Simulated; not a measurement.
A series of calculations on TiN3H8OF

**1. Relaxation**

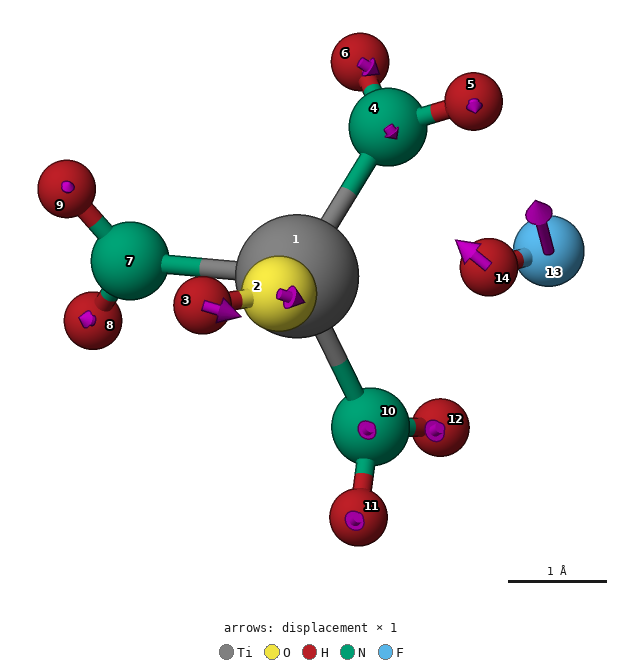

A relaxation of TiN$_{3}$H$_{8}$OF. The starting structure is drawn; purple arrows show the displacements, at their true length. The two geometries are superimposed by the best rigid fit.

The picture is a ball-and-stick view, seen at a tilt.

The run was meant to prepare an end point of a later path (reaction) calculation, from a guessed geometry; whether the relaxed structure still is that end point isn't judged here.

Method: RHF/def2-SVP. Set-up: no spin polarisation; force threshold 0.03 eV/Å; at most 50 steps.

Atoms of which element are displaced furthest, and by how much?

Answer. Fluorine: up to 0.88 Å, against 0.45 Å for hydrogen.

Describe the change and its energy.

Answer. The energy falls by 0.209 eV in 11 accepted moves (12 points after the start). The largest force component goes from 1 to 0.0087 eV/Å. The line search rejected the trial step at point 3 of the run, counted from 0. The largest move after the best rigid fit is that of F13, 0.88 Å. Largest moves by element: F 0.88 Å, H 0.45 Å, O 0.32 Å, N 0.23 Å, Ti 0.13 Å. Among the contacts that change: Ti1–F13 3.034 → 3.511 Å, Ti1–H14 2.982 → 2.884 Å, Ti1–O2 1.884 → 1.838 Å, F13–H14 0.911 → 0.918 Å. Bond angles that change, for instance: O2–Ti1–N4 114.3° → 108.0°, Ti1–O2–H3 129.2° → 133.5°, O2–Ti1–N7 108.3° → 111.8°. Cost: 53 s on 4 threads of Intel(R) Xeon(R) Platinum 8259CL CPU @ 2.50GHz (Skylake/Cascade Lake) (shared host), peak memory 0.43 GiB.

Limits of the set-up: Hartree-Fock leaves out electron correlation.

**2. Relaxation**

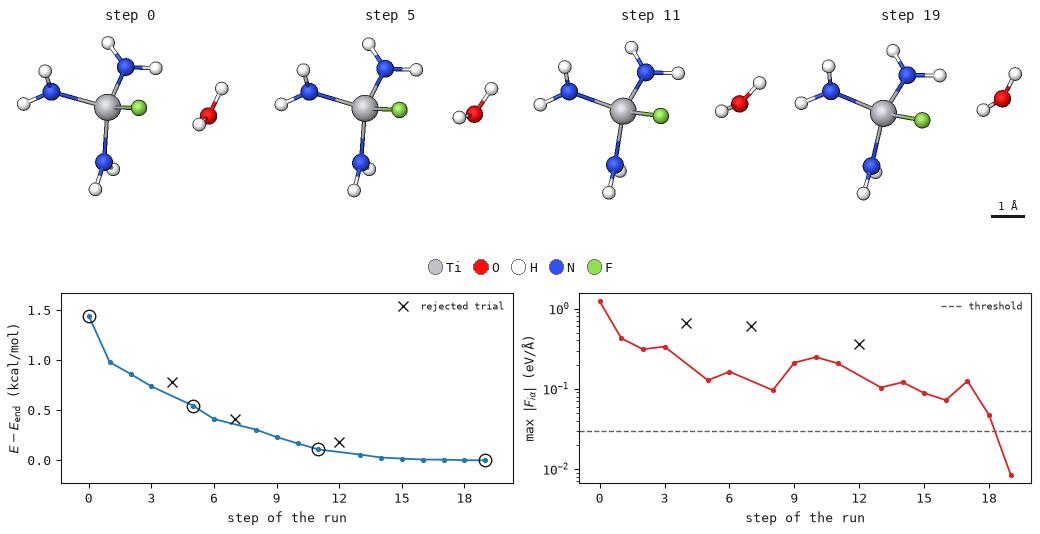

Frames of a relaxation of TiN₃H₈OF, marked on the history of the run. Style: ball-and-stick. Shown face on.

The run was meant to prepare an end point of a later path (reaction) calculation, from a guessed geometry; whether the relaxed structure still is that end point isn't judged here.

All numbers below come from RHF/def2-SVP. Set-up: no spin polarisation; force threshold 0.03 eV/Å; at most 50 steps.

> What happens along the run?

The energy falls by 1.44 kcal/mol in 16 accepted moves (19 points after the start). The largest force component goes from 1.2 to 0.0085 eV/Å. The line search rejected the trial steps at points 4, 7, 12 of the run, counted from 0. The largest move after the best rigid fit is that of an H atom, 0.73 Å. Largest moves by element: H 0.73 Å, O 0.70 Å, F 0.49 Å, N 0.42 Å, Ti 0.24 Å. Among the contacts that change: O–Ti 3.121 → 3.682 Å, H–Ti 2.935 → 3.133 Å, F–Ti 1.815 → 1.793 Å, H–O 0.971 → 0.950 Å. Among the angles between lasting bonds that change: N–Ti–F 115.3° → 107.6°, N–Ti–F 105.2° → 111.0°, N–Ti–N 107.2° → 110.2°. The run took 75 s on 4 threads of Intel(R) Xeon(R) Platinum 8259CL CPU @ 2.50GHz (Skylake/Cascade Lake) (shared host), peak memory 0.43 GiB. From step 0 to 5: an H atom moves most (0.30 Å), energy −0.90 kcal/mol. From step 5 to 11: an H atom moves most (0.39 Å), energy −0.44 kcal/mol. From step 11 to 19: an H atom moves most (0.33 Å), energy −0.11 kcal/mol.

Limits of the set-up: Hartree-Fock leaves out electron correlation.

**3. Path**

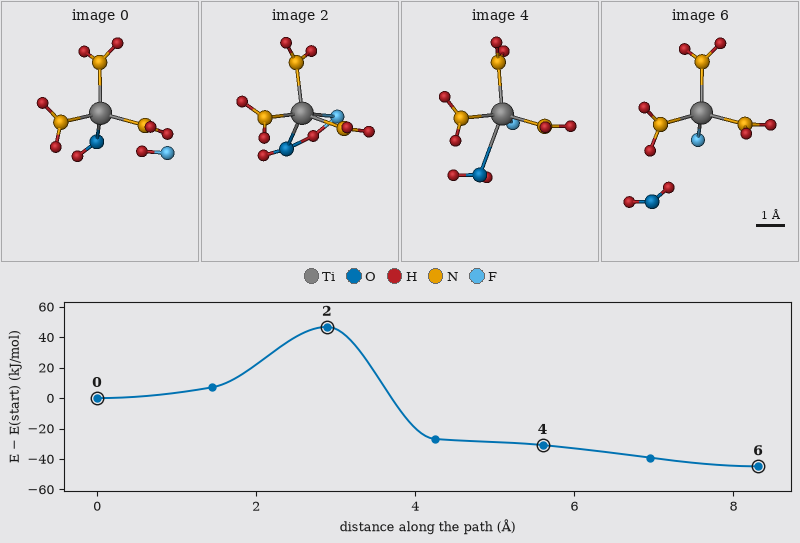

A nudged-elastic-band calculation for TiN$_{3}$H$_{8}$OF. Images are numbered from 0 (start) to 6 (end). The picture is a ball-and-stick view, seen from a free direction.

All numbers below come from RHF/def2-SVP. Set-up: 5 movable images; climbing image; force threshold 0.03 eV/Å; iteration limit 60; starting path through a guess of the saddle point.

Question: Describe the mechanism and the energy profile.

Answer: Breaking: F–H (0.92 → 2.03 Å), O–Ti (1.84 → 3.68 Å). Forming: H–O (1.74 → 0.95 Å), F–Ti (3.51 → 1.79 Å). The highest point, image 2, lies 46.8 kJ/mol above the start and 91.7 kJ/mol above the end; the end is at −44.8 kJ/mol relative to the start. The band converged in 20 iterations. The largest component of the band force went from 6.6 to 0.022 eV/Å. The climbing image converged on the top of the path. Its vibrational analysis gives one imaginary mode (1070i cm⁻¹), as a transition state must have.

Limits of the set-up: Hartree-Fock leaves out electron correlation.

The run took 6.3 min on 4 threads of Intel(R) Xeon(R) Platinum 8259CL CPU @ 2.50GHz (Skylake/Cascade Lake), on a shared host, peak memory 0.46 GiB.
